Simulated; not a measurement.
# What InB2 (built on the sites of a database entry of YAl2) distorts into, part 2 of 3

Aim: this structure of InB2 (built on the sites of a database entry of YAl2) is to be tested for unstable modes, and one is followed downhill.

DFT PBEsol, scalar-relativistic, plane waves, norm-conserving pseudopotentials.

So far. Step 4 (The mode frozen in, largest atomic shift 0.6 Å): The run ends at a pressure of 0.19 GPa, with forces up to 4.4 eV/Å. Step 5 (Energy along the mode, all amplitudes (two of the runs …): The lowest of the steps tried is the last one, at 0.6 Å, 393 meV/atom below the parent; the bottom of the well need not coincide with a step.

The structure was built from a prototype and need not be the compound's stable phase.

**6. Relaxing from the distorted cell**

Starting from the lowest point found, all atoms and the cell are let go, so that strain and other modes of the same symmetry can join in.

Input file input.yaml:

```yaml
crystal:
  lattice:
    - [0.0, 3.296251107, 3.296251107]
    - [3.296251107, 0.0, 3.296251107]
    - [3.296251107, 3.296251107, 0.0]
  atoms:
    - { symbol: In, position: [0.7486741642, 0.7486741642, 0.7539775074] }
    - { symbol: In, position: [0.4986741642, 0.4986741642, 0.5039775074] }
    - { symbol: B, position: [0.0865362321, 0.6775460819, 0.1493814539] }
    - { symbol: B, position: [0.1775460819, 0.1775460819, 0.4673617542] }
    - { symbol: B, position: [0.6775460819, 0.0865362321, 0.1493814539] }
    - { symbol: B, position: [0.0865362321, 0.0865362321, 0.1493814539] }
kpoints:
  mp_grid: { grid: [12, 12, 12] }
hamiltonian:
  xc: pbesol
  pseudopotentials: { kind: nc }
scf:
  occupations: { method: methfessel_paxton, width: 0.2 }
output:
  forces: true
  stress: true
  eigenvalues: true
relax:
  adjacent_minimum: "off"
  f_tol: 0.002
  max_steps: 120
  cell: { stress_tol: 0.03 }
```

The run is started by

```bash
> dft run input.yaml --threads 8 --pin off --max-ram 14336MiB --backend cpu --events-out ev --progress --plain --runs-dir out
```

Numbers of over 12 decimals in the logs are rounded to 6 here.

Log:

```text
[...]
Crystal: 6 atoms, lattice volume = 71.629 Å³
Basis set: ecut = 1034.032677 eV, 5329 PW (Γ), exchange–correlation on 100×100×100 points (8 copies of the dense FFT grid, shifted against one another)
Bands: 25, of which v1, the nominal top of the filled ones, is band 19 counted from 1 (18 counted from 0)
Symmetry: 6 space group operations
[...]
k-points: 189 of 1728 (time reversal used)
[...]
SCF iter   1: F=—  HF=-3921.301944 eV  |F-HF|=—  |Δ(HF+E_count)|=         —  Δρ=5.08e-2  dr2=4.45e0  ethr=3.10e-3  ⟨swp⟩=5.6  Hψ=20778  notcnv=0
[...]
SCF iter   7: F=-3919.870328 eV  HF=-3919.870328 eV  |F-HF|=1.73e-8  |Δ(HF+E_count)|=   3.10e-7  S|Δr|=    0.00e0  Δρ=1.05e-5  dr2=6.24e-8  ethr=2.63e-10  ⟨swp⟩=15.6  Hψ=33695  notcnv=0
SCF 1 converged in 7 iterations: F = -3919.870328 eV  dr2 = 6.24e-8
relax step   1: F+E_penalty+E_count = -3919.87032833 eV  Δ(F+E_penalty+E_count) = +0.000e0 eV  max|allowed force component| = 2.554e0 eV/Å  Δτ_max = 0.0000 Å  P = +0.186 GPa  Ω = 71.629 Å³  (7 SCF iters, dr2 threshold 1.00e-7 eV, accepted)
Crystal: 6 atoms, lattice volume = 73.272 Å³
Basis set: ecut = 1034.032677 eV, 5577 PW (Γ), exchange–correlation on 100×100×100 points (8 copies of the dense FFT grid, shifted against one another)
[...]
iter 1 solved again at ethr=4.48e-4 eV; its pass at ethr=3.10e-3 eV (dr2=1.70e-1 eV) is discarded
[...]
SCF iter   6: F=-3921.061770 eV  HF=-3921.061770 eV  |F-HF|=4.88e-8  |Δ(HF+E_count)|=   1.67e-6  S|Δr|=    0.00e0  Δρ=1.19e-5  dr2=7.79e-8  ethr=1.58e-9  ⟨swp⟩=12.0  Hψ=32615  notcnv=0
SCF 2 converged in 6 iterations: F = -3921.061770 eV  dr2 = 7.79e-8
relax step   2: F+E_penalty+E_count = -3921.06176985 eV  Δ(F+E_penalty+E_count) = -1.191e0 eV  max|allowed force component| = 2.629e0 eV/Å  Δτ_max = 0.1949 Å  P = -1.656 GPa  Ω = 73.272 Å³  energy of the carried Pulay correction = -3.570e-4 eV  (6 SCF iters, dr2 threshold 6.00e-7 eV, accepted)
Crystal: 6 atoms, lattice volume = 73.498 Å³
Basis set: ecut = 1034.032677 eV, 5589 PW (Γ), exchange–correlation on 100×100×100 points (8 copies of the dense FFT grid, shifted against one another)
[...]
SCF iter   6: F=-3922.164933 eV  HF=-3922.164933 eV  |F-HF|=2.26e-8  |Δ(HF+E_count)|=   4.72e-7  S|Δr|=    0.00e0  Δρ=9.54e-6  dr2=4.93e-8  ethr=1.58e-9  ⟨swp⟩=12.3  Hψ=33314  notcnv=0
SCF 3 converged in 6 iterations: F = -3922.164933 eV  dr2 = 4.93e-8
relax step   3: F+E_penalty+E_count = -3922.16493320 eV  Δ(F+E_penalty+E_count) = -1.103e0 eV  max|allowed force component| = 2.356e0 eV/Å  Δτ_max = 0.1974 Å  P = -0.004 GPa  Ω = 73.498 Å³  energy of the carried Pulay correction = -4.055e-4 eV  (6 SCF iters, dr2 threshold 6.00e-7 eV, accepted)
[... from here on, the SCF cycles and remarks between the steps are left out ...]
relax step   4: F+E_penalty+E_count = -3923.05828276 eV  Δ(F+E_penalty+E_count) = -8.933e-1 eV  max|allowed force component| = 1.743e0 eV/Å  Δτ_max = 0.1953 Å  P = +1.890 GPa  Ω = 73.915 Å³  energy of the carried Pulay correction = -4.946e-4 eV  (6 SCF iters, dr2 threshold 6.00e-7 eV, accepted)
relax step   5: F+E_penalty+E_count = -3923.75864870 eV  Δ(F+E_penalty+E_count) = -7.004e-1 eV  max|allowed force component| = 9.946e-1 eV/Å  Δτ_max = 0.2000 Å  P = +0.772 GPa  Ω = 76.529 Å³  energy of the carried Pulay correction = -1.042e-3 eV  (6 SCF iters, dr2 threshold 6.00e-7 eV, accepted)
relax step   6: F+E_penalty+E_count = -3924.14286288 eV  Δ(F+E_penalty+E_count) = -3.842e-1 eV  max|allowed force component| = 2.139e-1 eV/Å  Δτ_max = 0.2000 Å  P = +0.652 GPa  Ω = 79.177 Å³  energy of the carried Pulay correction = -1.576e-3 eV  (6 SCF iters, dr2 threshold 6.00e-7 eV, accepted)
relax step   7: F+E_penalty+E_count = -3924.21521490 eV  Δ(F+E_penalty+E_count) = -7.235e-2 eV  max|allowed force component| = 1.083e-1 eV/Å  Δτ_max = 0.0595 Å  P = -0.080 GPa  Ω = 81.565 Å³  energy of the carried Pulay correction = -2.043e-3 eV  (7 SCF iters, dr2 threshold 6.00e-7 eV, accepted)
relax step   8: F+E_penalty+E_count = -3924.22603135 eV  Δ(F+E_penalty+E_count) = -1.082e-2 eV  max|allowed force component| = 4.190e-2 eV/Å  Δτ_max = 0.0367 Å  P = -0.205 GPa  Ω = 82.403 Å³  energy of the carried Pulay correction = -2.203e-3 eV  (6 SCF iters, dr2 threshold 6.00e-7 eV, accepted)
relax step   9: F+E_penalty+E_count = -3924.22533178 eV  Δ(F+E_penalty+E_count) = +6.996e-4 eV  max|allowed force component| = 1.488e-1 eV/Å  Δτ_max = 0.0170 Å  P = +0.804 GPa  Ω = 82.371 Å³  energy of the carried Pulay correction = -2.197e-3 eV  (6 SCF iters, dr2 threshold 6.00e-7 eV, rejected (line search))
relax step  10: F+E_penalty+E_count = -3924.22891794 eV  Δ(F+E_penalty+E_count) = -2.887e-3 eV  max|allowed force component| = 1.074e-2 eV/Å  Δτ_max = 0.0159 Å  P = -0.131 GPa  Ω = 82.657 Å³  energy of the carried Pulay correction = -2.252e-3 eV  (9 SCF iters, accepted)
relax step  11: F+E_penalty+E_count = -3924.22918263 eV  Δ(F+E_penalty+E_count) = -2.647e-4 eV  max|allowed force component| = 1.548e-2 eV/Å  Δτ_max = 0.0125 Å  P = +0.215 GPa  Ω = 82.539 Å³  energy of the carried Pulay correction = -2.229e-3 eV  (5 SCF iters, dr2 threshold 1.34e-7 eV, accepted)
relax step  12: F+E_penalty+E_count = -3924.22929901 eV  Δ(F+E_penalty+E_count) = -1.164e-4 eV  max|allowed force component| = 2.136e-4 eV/Å  Δτ_max = 0.0017 Å  P = -0.003 GPa  Ω = 82.678 Å³  energy of the carried Pulay correction = -2.256e-3 eV  (4 SCF iters, dr2 threshold 1.88e-7 eV, accepted)
relax step  13: F+E_penalty+E_count = -3924.26572671 eV  Δ(F+E_penalty+E_count) = -3.643e-2 eV  max|allowed force component| = 1.714e-3 eV/Å  Δτ_max = 0.0000 Å  P = +0.813 GPa  Ω = 82.678 Å³  stress off target by 2.11e0 GPa  SCF on the basis re-selected at this cell (its energy is not comparable with the rows above)  (7 SCF iters)
relax step  14: F+E_penalty+E_count = -3924.29805641 eV  Δ(F+E_penalty+E_count) = -3.233e-2 eV  max|allowed force component| = 2.461e-2 eV/Å  Δτ_max = 0.0316 Å  P = +0.493 GPa  Ω = 84.654 Å³  energy of the carried Pulay correction = -3.300e-4 eV  (6 SCF iters, dr2 threshold 6.00e-7 eV, accepted)
relax step  15: F+E_penalty+E_count = -3924.33080775 eV  Δ(F+E_penalty+E_count) = -3.275e-2 eV  max|allowed force component| = 8.078e-2 eV/Å  Δτ_max = 0.0538 Å  P = +0.718 GPa  Ω = 86.844 Å³  energy of the carried Pulay correction = -6.736e-4 eV  (7 SCF iters, dr2 threshold 6.00e-7 eV, accepted)
relax step  16: F+E_penalty+E_count = -3924.34643751 eV  Δ(F+E_penalty+E_count) = -1.563e-2 eV  max|allowed force component| = 1.338e-1 eV/Å  Δτ_max = 0.0193 Å  P = +0.068 GPa  Ω = 89.090 Å³  energy of the carried Pulay correction = -1.015e-3 eV  (7 SCF iters, dr2 threshold 6.00e-7 eV, accepted)
relax step  17: F+E_penalty+E_count = -3924.35177201 eV  Δ(F+E_penalty+E_count) = -5.335e-3 eV  max|allowed force component| = 3.985e-2 eV/Å  Δτ_max = 0.0433 Å  P = -0.320 GPa  Ω = 90.613 Å³  energy of the carried Pulay correction = -1.271e-3 eV  (6 SCF iters, dr2 threshold 6.00e-7 eV, accepted)
relax step  18: F+E_penalty+E_count = -3924.35449650 eV  Δ(F+E_penalty+E_count) = -2.724e-3 eV  max|allowed force component| = 4.791e-3 eV/Å  Δτ_max = 0.0151 Å  P = -0.018 GPa  Ω = 89.629 Å³  energy of the carried Pulay correction = -1.111e-3 eV  (6 SCF iters, dr2 threshold 4.44e-7 eV, accepted)
relax step  19: F+E_penalty+E_count = -3924.35450844 eV  Δ(F+E_penalty+E_count) = -1.194e-5 eV  max|allowed force component| = 4.302e-3 eV/Å  Δτ_max = 0.0005 Å  P = +0.059 GPa  Ω = 89.605 Å³  energy of the carried Pulay correction = -1.104e-3 eV  (5 SCF iters, dr2 threshold 6.71e-9 eV, accepted)
relax step  20: F+E_penalty+E_count = -3924.35451822 eV  Δ(F+E_penalty+E_count) = -9.777e-6 eV  max|allowed force component| = 1.119e-4 eV/Å  Δτ_max = 0.0003 Å  P = +0.000 GPa  Ω = 89.638 Å³  energy of the carried Pulay correction = -1.111e-3 eV  (4 SCF iters, dr2 threshold 1.87e-8 eV, accepted)
relax step  21: F+E_penalty+E_count = -3924.36062381 eV  Δ(F+E_penalty+E_count) = -6.106e-3 eV  max|allowed force component| = 4.874e-4 eV/Å  Δτ_max = 0.0000 Å  P = +0.137 GPa  Ω = 89.638 Å³  stress off target by 3.58e-1 GPa  SCF on the basis re-selected at this cell (its energy is not comparable with the rows above)  (6 SCF iters)
relax step  22: F+E_penalty+E_count = -3924.36127537 eV  Δ(F+E_penalty+E_count) = -6.516e-4 eV  max|allowed force component| = 1.458e-3 eV/Å  Δτ_max = 0.0049 Å  P = +0.042 GPa  Ω = 90.075 Å³  energy of the carried Pulay correction = -7.452e-5 eV  (5 SCF iters, dr2 threshold 3.21e-7 eV, accepted)
relax step  23: F+E_penalty+E_count = -3924.36131357 eV  Δ(F+E_penalty+E_count) = -3.820e-5 eV  max|allowed force component| = 7.237e-4 eV/Å  Δτ_max = 0.0021 Å  P = +0.004 GPa  Ω = 90.262 Å³  energy of the carried Pulay correction = -1.077e-4 eV  (6 SCF iters, dr2 threshold 2.86e-8 eV, accepted)
[...]
SCF iter   1: F=—  HF=-3924.361445 eV  |F-HF|=—  |Δ(HF+E_count)|=         —  Δρ=1.13e-5  dr2=1.41e-8  ethr=1.63e-7  ⟨swp⟩=5.2  Hψ=45696  notcnv=0
eigensolver tolerance schedule: the retry pair's looser diagonalisation over-reported the residual by 4379.83 of it (diagonalisation noise at 0.30 of the residual, at the tolerance the schedule requests for it); recorded, not acted on — ethr = c·dr2/N_el stays at c = 1.0e-1
[...]
SCF iter   2: F=—  HF=-3924.361422 eV  |F-HF|=—  |Δ(HF+E_count)|=   2.29e-5  S|Δr|=    0.00e0  Δρ=5.76e-6  dr2=3.98e-9  ethr=3.72e-11  ⟨swp⟩=3.9  Hψ=13216  notcnv=0
[...]
SCF iter   5: F=-3924.361422 eV  HF=-3924.361422 eV  |F-HF|=8.19e-12  |Δ(HF+E_count)|=  1.27e-10  S|Δr|=    0.00e0  Δρ=1.60e-7  dr2=1.61e-11  ethr=1.00e-12  ⟨swp⟩=11.7  Hψ=41502  notcnv=0
SCF 24 converged in 5 iterations: F = -3924.361422 eV  dr2 = 1.61e-11
relax step  24: F+E_penalty+E_count = -3924.36142248 eV  Δ(F+E_penalty+E_count) = -1.089e-4 eV  max|allowed force component| = 6.764e-4 eV/Å  Δτ_max = 0.0000 Å  P = +0.002 GPa  Ω = 90.262 Å³  stress off target by 2.68e-3 GPa  SCF on the basis re-selected at this cell (its energy is not comparable with the rows above)  (5 SCF iters)
[...]
SCF converged after 5 iterations
[...]
Free energy (F): -3924.361422 eV
[...]
Internal energy: -3924.359047 eV  (E = F + TS)
E sigma→0 (E₀):  -3924.360829 eV
Entropy (-TS):   -0.002376 eV (-0.396 meV/atom)
Fermi energy:    8.177095 eV
[...]
--- Forces (eV/Å), atoms counted from 1 ---
  atom   1  In     0.00009807     0.00009807    -0.00009807
  atom   2  In     0.00004190     0.00004190    -0.00004190
  atom   3  B     -0.00067636     0.00030052    -0.00030052
  atom   4  B     -0.00006458    -0.00006458     0.00006458
  atom   5  B      0.00030052    -0.00067636    -0.00030052
  atom   6  B      0.00030052     0.00030052     0.00067636
  max |Σ_I F_I| component: 7.30e-8 eV/Å
--- Stress (GPa, compression-positive) ---
        0.002230      -0.000450       0.000450
       -0.000450       0.002230       0.000450
        0.000450       0.000450       0.002230
  P = ⅓ Tr σ = 0.0022 GPa (0.022 kbar)
--- Band table (eV; the first three rows and the last of 189) ---
  k-point 0: bands = [... 15 lower, 4.2233, 5.1923, 5.1923, 8.7665, 10.2746, 10.8691, 10.8691, 11.4355, ... 2 higher]
  k-point 1: bands = [... 15 lower, 4.2219, 5.1794, 5.1794, 8.6795, 10.4160, 10.8848, 10.8848, 11.4941, ... 2 higher]
  k-point 2: bands = [... 15 lower, 4.8986, 5.1441, 5.1441, 8.4863, 10.7477, 10.9493, 10.9493, 11.6820, ... 2 higher]
  k-point 188: bands = [... 15 lower, 5.1272, 5.8891, 6.7858, 6.9608, 8.5339, 10.1941, 12.0098, 12.6071, ... 2 higher]
--- Relaxed structure (21 steps of the walk, 20 accepted, 3 SCFs on fresh bases) ---
  F+E_penalty+E_count = -3924.36142248 eV   max|allowed force component| = 6.764e-4 eV/Å   (the final SCF, on the basis selected at the relaxed cell)
  cell:  # Å, volume = 90.2622 Å³
    - [-5.551115123125783e-17, 3.202638, 3.202638]
    - [3.202638, 0.0, 3.202638]
    - [4.000928, 4.000928, -0.798290]
  atoms:
    - { symbol: In, position: [0.702417, 0.702417, 0.892750] }
    - { symbol: In, position: [0.498122, 0.498122, 0.505634] }
    - { symbol: B, position: [0.058823, 0.690841, 0.191513] }
    - { symbol: B, position: [0.266487, 0.266487, 0.200539] }
    - { symbol: B, position: [0.690841, 0.058823, 0.191513] }
    - { symbol: B, position: [0.058823, 0.058823, 0.191513] }
```

Run time: 3.5 min. Hardware: 8 threads of Intel Xeon Platinum 8488C (Sapphire Rapids), shared host; peak memory 1.6 GiB.

Step by step (22 of 24):

```csv
step,energy less that of the first step (eV),largest force component (eV/Å),pressure (GPa),volume (Å³)
1,0.0000,2.5536,0.19,71.63
2,-1.1914,2.6289,-1.66,73.27
3,-2.2946,2.3556,0.00,73.50
4,-3.1880,1.7429,1.89,73.91
5,-3.8883,0.9946,0.77,76.53
6,-4.2725,0.2139,0.65,79.18
8,-4.3557,0.0419,-0.20,82.40
9,-4.3550,0.1488,0.80,82.37
10,-4.3586,0.0107,-0.13,82.66
11,-4.3589,0.0155,0.22,82.54
12,-4.3590,0.0002,0.00,82.68
13*,-4.3954,0.0017,0.81,82.68
14,-4.4277,0.0246,0.49,84.65
15,-4.4605,0.0808,0.72,86.84
16,-4.4761,0.1338,0.07,89.09
17,-4.4814,0.0399,-0.32,90.61
19,-4.4842,0.0043,0.06,89.61
20,-4.4842,0.0001,0.00,89.64
21*,-4.4903,0.0005,0.14,89.64
22,-4.4909,0.0015,0.04,90.07
23,-4.4910,0.0007,0.00,90.26
24*,-4.4911,0.0007,0.00,90.26
```

Relaxation steps marked * repeat the geometry before them on a plane-wave basis chosen anew for their cell, so energy and pressure can jump there. Other such steps can lie between the rows shown. Relaxation step 9 was tried and not accepted.

Forces are held to the 6 operations that the run works with; a distortion that breaks them can't arise in this run.

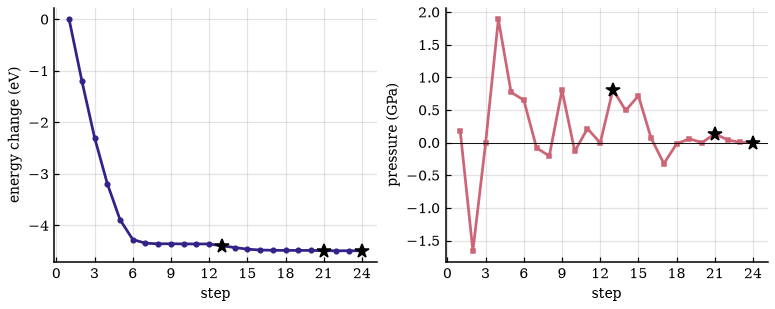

Energy and pressure along the relaxation. Stars mark steps on a basis chosen anew.

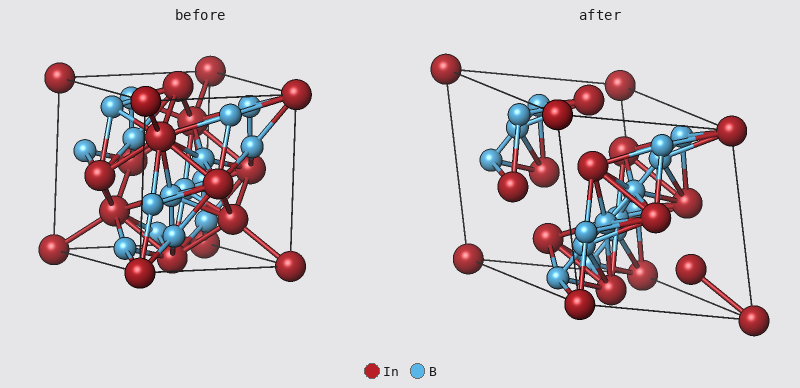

The structure before and after the relaxation, drawn at the same scale. Bonds to atoms that aren't drawn are left out.

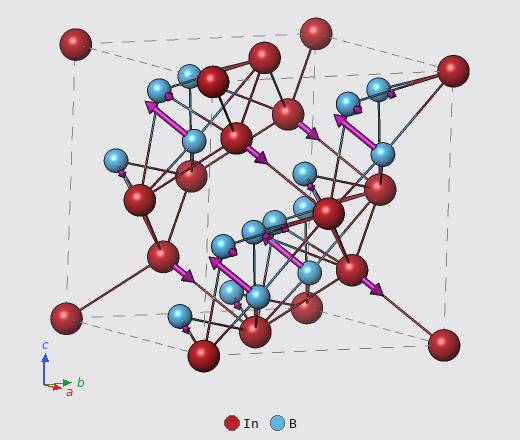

Displacements in the relaxation, scaled, measured against the changing cell; the longest in the cell stands for 1.36 Å. Bonds to atoms that aren't drawn are left out. Some periodic images of atoms are drawn too.

```csv
cell as run,before,after,change
a (Å),4.662,4.529,-2.8 %
b (Å),4.662,4.529,-2.8 %
c (Å),4.662,5.714,+22.6 %
α (°),60.00,66.65,+11.1 %
β (°),60.00,66.65,+11.1 %
volume (Å³/atom),11.94,15.04,+26.0 %
```

The atoms that moved most (Å, as changes of fractional coordinates times the final cell):

```csv
atom,dx,dy,dz,length
B4,-0.783,-0.783,0.783,1.356
In1,0.407,0.407,-0.407,0.705
B5,0.080,0.211,-0.080,0.239
B3,0.211,0.080,-0.080,0.239
B6,0.080,0.080,-0.211,0.239
In2,0.005,0.005,-0.005,0.008
```

Final coordinates:

```cif
data_structure
_symmetry_space_group_name_H-M 'P 1'
_symmetry_Int_Tables_number 1
_cell_length_a 4.5292
_cell_length_b 4.5292
_cell_length_c 5.7142
_cell_angle_alpha 66.652
_cell_angle_beta 66.652
_cell_angle_gamma 60.000
_cell_volume 90.26
loop_
_atom_site_label
_atom_site_type_symbol
_atom_site_fract_x
_atom_site_fract_y
_atom_site_fract_z
_atom_site_occupancy
In1 In 0.70242 0.70242 0.89275 1
In2 In 0.49812 0.49812 0.50563 1
B3 B 0.05882 0.69084 0.19151 1
B4 B 0.26649 0.26649 0.20054 1
B5 B 0.69084 0.05882 0.19151 1
B6 B 0.05882 0.05882 0.19151 1
```

This step gave:

```yaml
pressure: 0.002230 GPa
volume_per_atom: 15.04 Å³
```

The distorted start has space group R3m; the relaxation ends in R3m.

**7. The new phase in its own primitive cell**

The relaxed structure is symmetrised, reduced to its primitive cell and relaxed tightly, as its phonons need.

Input file input.yaml:

```yaml
crystal:
  lattice:
    - [2.2646073459, 1.3074716607, 5.0807671559]
    - [-2.2646073459, 1.3074716607, 5.0807671559]
    - [0.0, -2.6149433215, 5.0807671559]
  atoms:
    - { symbol: In, position: [0.2975833867, 0.2975833867, 0.2975833867] }
    - { symbol: In, position: [0.5018781003, 0.5018781003, 0.5018781003] }
    - { symbol: B, position: [0.9411768143, 0.3091590027, 0.9411768143] }
    - { symbol: B, position: [0.7335129253, 0.7335129253, 0.7335129253] }
    - { symbol: B, position: [0.3091590027, 0.9411768143, 0.9411768143] }
    - { symbol: B, position: [0.9411768143, 0.9411768143, 0.3091590027] }
kpoints:
  mp_grid: { grid: [9, 9, 9] }
hamiltonian:
  xc: pbesol
  pseudopotentials: { kind: nc }
scf:
  occupations: { method: methfessel_paxton, width: 0.2 }
output:
  forces: true
  stress: true
  eigenvalues: true
relax:
  adjacent_minimum: "off"
  f_tol: 0.001
  max_steps: 60
  cell: { stress_tol: 0.01 }
```

Log:

```text
[...]
Crystal: 6 atoms, lattice volume = 90.262 Å³
Basis set: ecut = 1034.032677 eV, 6831 PW (Γ), exchange–correlation on 120×120×120 points (8 copies of the dense FFT grid, shifted against one another)
Bands: 25, of which v1, the nominal top of the filled ones, is band 19 counted from 1 (18 counted from 0)
Symmetry: 6 space group operations
[...]
- [2.266328, 1.308465, 5.061513]
    - [-2.266328, 1.308465, 5.061513]
    - [-1.470290443317438e-19, -2.616930, 5.061513]
  atoms:
    - { symbol: In, position: [0.297191, 0.297191, 0.297191] }
    - { symbol: In, position: [0.502238, 0.502238, 0.502238] }
    - { symbol: B, position: [0.941246, 0.309191, 0.941246] }
    - { symbol: B, position: [0.733375, 0.733375, 0.733375] }
    - { symbol: B, position: [0.309191, 0.941246, 0.941246] }
    - { symbol: B, position: [0.941246, 0.941246, 0.309191] }
[key lines of the parts left out:]
SCF converged after 5 iterations
Free energy (F): -3924.361443 eV
Fermi energy:    8.208642 eV
P = ⅓ Tr σ = -0.0007 GPa (-0.007 kbar)
```

Elapsed: 37 s, on 8 threads; peak memory 1.1 GiB; 4.9 min of CPU time.

The steps of the relaxation:

```csv
step,energy less that of the first step (eV),largest force component (eV/Å),pressure (GPa),volume (Å³)
1,0.0000,0.0192,0.07,90.26
2,0.0002,0.0587,0.04,89.92
3,-0.0002,0.0055,-0.07,90.22
4,-0.0003,0.0048,-0.01,90.08
5,-0.0003,0.0016,0.00,90.06
6,-0.0003,0.0004,0.00,90.06
7*,-0.0003,0.0004,0.00,90.06
```

Relaxation steps marked * repeat the geometry before them on a plane-wave basis chosen anew for their cell, so energy and pressure can jump there. Relaxation step 2 was tried and not accepted.

Forces are held to the 6 operations that the run works with; a distortion that breaks them can't arise in this run.

```csv
"conventional cell, symmetrised",before,after,change
a (Å),4.529,4.533,+0.1 %
b (Å),4.529,4.533,+0.1 %
c (Å),15.242,15.185,-0.4 %
volume (Å³/atom),15.04,15.01,-0.2 %
```

Final coordinates:

```cif
data_structure
_symmetry_space_group_name_H-M 'P 1'
_symmetry_Int_Tables_number 1
_cell_length_a 5.6980
_cell_length_b 5.6980
_cell_length_c 5.6980
_cell_angle_alpha 46.874
_cell_angle_beta 46.874
_cell_angle_gamma 46.874
_cell_volume 90.06
loop_
_atom_site_label
_atom_site_type_symbol
_atom_site_fract_x
_atom_site_fract_y
_atom_site_fract_z
_atom_site_occupancy
In1 In 0.29719 0.29719 0.29719 1
In2 In 0.50224 0.50224 0.50224 1
B3 B 0.94125 0.30919 0.94125 1
B4 B 0.73338 0.73338 0.73338 1
B5 B 0.30919 0.94125 0.94125 1
B6 B 0.94125 0.94125 0.30919 1
```

This step gave:

```
pressure        : -6.75e-4 GPa
volume per atom : 15.01 Å³
```

The largest force component left is 0.41 meV/Å and the pressure is -0.001 GPa, within the tolerances set. The cell now holds 15.01 Å³/atom.

(Continued in part 3 of 3.)

[Logs are printed without paths, hosts, clocks, repeated set-up lines and the standing remarks that a program may print on its own settings, such as how far it seeks lower states.]

[Hosts, paths, dates, database ids (printed as entryN), source tags and the programs' standing remarks are cut or masked in the printed files.]
